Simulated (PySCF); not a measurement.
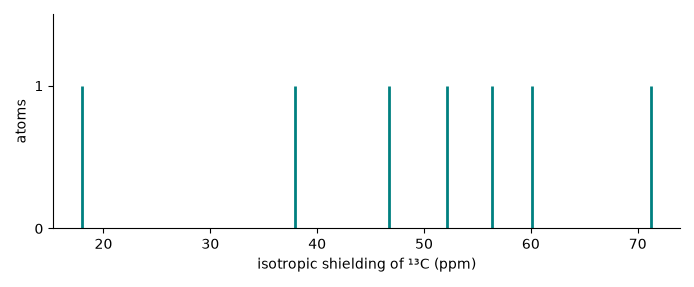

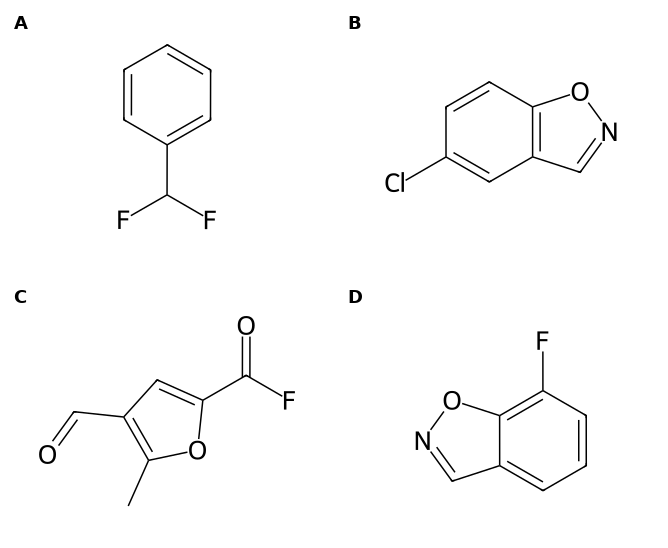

The sticks are computed shieldings of one of the molecules, for one fixed geometry (GFN2-xTB) with near-equal lines merged to their mean. Low shielding means a high chemical shift. Method: GIAO PBE0/pcSseg-1 NMR shielding, non-relativistic, gas phase (PySCF 2.14.0).

Which molecule gives this pattern?

Answer. B, `Clc1ccc2oncc2c1`. Its 7 C atoms give lines at 18.0, 37.9, 46.7, 52.2, 56.4, 60.1, 71.3 ppm.

Cost: 4 timed runs behind this (PBE0/pcSseg-1 NMR shielding; inputs of 14 to 16 atoms) took 25 to 51 s of wall time each, on one thread of Arm Neoverse V1 or Intel Xeon Platinum 8488C. The hosts were shared, so the times are rough.
